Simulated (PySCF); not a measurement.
**BH3F− (SMILES [BH3-]F) at FCI/STO-6G**

What is the vertical singlet–triplet gap of BH3F− at FCI/STO-6G? The job is set up through a Python script.

Program for the calculation: PySCF 2.14.0.

11 further runs of the same task are left out: 3 that didn't finish, 8 set aside as unsound or not needed.

### 1 The molecule

BH3F−: 5 atoms, total charge -1, spin state singlet. As SMILES, `[BH3-]F`. The coordinates come from a GFN2-xTB relaxation.

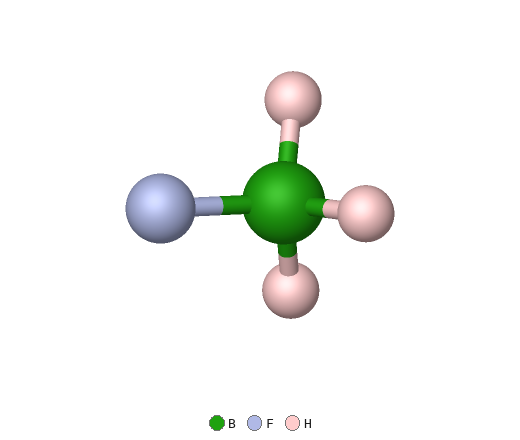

The structure, seen from a chosen angle (boron green, fluorine light blue, hydrogen pink).

### 2 A single-point energy at FCI/STO-6G

File input.xyz:

```xyz
5

B     -0.035750     0.029280    -0.033890
F      0.855550    -0.717910     0.826970
H     -1.067340     0.264210     0.588100
H     -0.274560    -0.651290    -1.027540
H      0.522090     1.075700    -0.353640
```

File calc.py:

```python
from pyscf import gto, scf, mcscf
from pyscf import fci

mol = gto.Mole()
mol.atom = 'input.xyz'
mol.charge = -1
mol.max_memory = 1860
mol.spin = 0
mol.verbose = 3
mol.basis = 'sto-6g'
mol.build()

hf = scf.RHF(mol)
hf.conv_tol = 1e-10
hf.kernel()
if not hf.converged:
    hf = hf.newton().run(hf.mo_coeff, hf.mo_occ)

cas = mcscf.CASCI(hf, hf.mo_coeff.shape[-1] - 2, (mol.nelec[0] - 2, mol.nelec[1] - 2))  # full CI above the frozen core
cas.fcisolver = fci.direct_spin0.FCI(mol)  # even spin states alone
cas.kernel()
print('<S^2> = %.4f' % cas.fcisolver.spin_square(cas.ci, cas.ncas, cas.nelecas)[0])
e_tot = cas.e_tot
print('E = %.10f Eh' % e_tot)
```

The run is started by

```sh
OMP_NUM_THREADS=1 python calc.py
```

The program printed:

```text
converged SCF energy = -125.235840743148
CASCI E = -125.312158401140  E(CI) = -45.3667714055559  S^2 = 0.0000000
<S^2> = 0.0000
E = -125.3121584011 Eh
```

Run time: 1.8 s. Hardware: 1 thread of Arm Neoverse V1, shared host; peak memory 0.14 GiB.

### 3 The triplet, same level

File mol.xyz:

```xyz
5

B     -0.035750     0.029280    -0.033890
F      0.855550    -0.717910     0.826970
H     -1.067340     0.264210     0.588100
H     -0.274560    -0.651290    -1.027540
H      0.522090     1.075700    -0.353640
```

File job.py:

```python
from pyscf import gto, scf, mcscf

system = gto.M(
    atom='mol.xyz',
    basis='sto-6g',
    charge=-1,
    spin=2,
    verbose=3,
    max_memory=1860,
)

calc0 = scf.ROHF(system)
calc0.conv_tol = 1e-10
calc0.kernel()
if not calc0.converged:
    calc0 = calc0.newton().run(calc0.mo_coeff, calc0.mo_occ)

cas = mcscf.CASCI(calc0, calc0.mo_coeff.shape[-1] - 2, (system.nelec[0] - 2, system.nelec[1] - 2))  # full CI above the frozen core
cas.fix_spin_(ss=2.0)
cas.kernel()
etot = cas.e_tot
print('E = %.10f Eh' % etot)
```

The run is started by

```sh
OMP_NUM_THREADS=1 python job.py
```

The program printed:

```text
converged SCF energy = -124.760755373045
CASCI E = -124.821300429609  E(CI) = -44.8764602603947  S^2 = 2.0000000
E = -124.8213004296 Eh
```

It took 2.2 s on 1 thread of Arm Neoverse V1, shared host; peak memory 0.13 GiB.

### 4 Results

Level: FCI/STO-6G, 2 core orbitals frozen.

| quantity | value |
| --- | --- |
| singlet: total energy | -125.31216 Eh |
| singlet: HOMO energy (Hartree–Fock orbitals) | -1.05 eV |
| singlet: LUMO energy (Hartree–Fock orbitals) | 26.30 eV |
| singlet: HOMO–LUMO gap (to an unbound level, set by the basis) | 27.35 eV |
| singlet: correlation energy (2 core orbitals frozen) | -76.3 mEh |
| triplet: total energy | -124.82130 Eh |
| triplet: correlation energy (2 core orbitals frozen) | -60.5 mEh |
| vertical energy of the triplet above the singlet | 13.357 eV |

What this shows: At this shape the triplet lies 13.36 eV (308 kcal/mol) above the singlet. For an anion a state so high probably lies above electron detachment. In a minimal basis such a difference can be off by several eV, whatever the method. Mulliken charges (singlet) of the mean-field density run from -0.37 on F2 to +0.07 on B1; they depend strongly on the basis. The HOMO (triplet) lies at positive energy, 20.62 eV: the electron is unbound at this level or held by a compact basis; values depend on the basis.
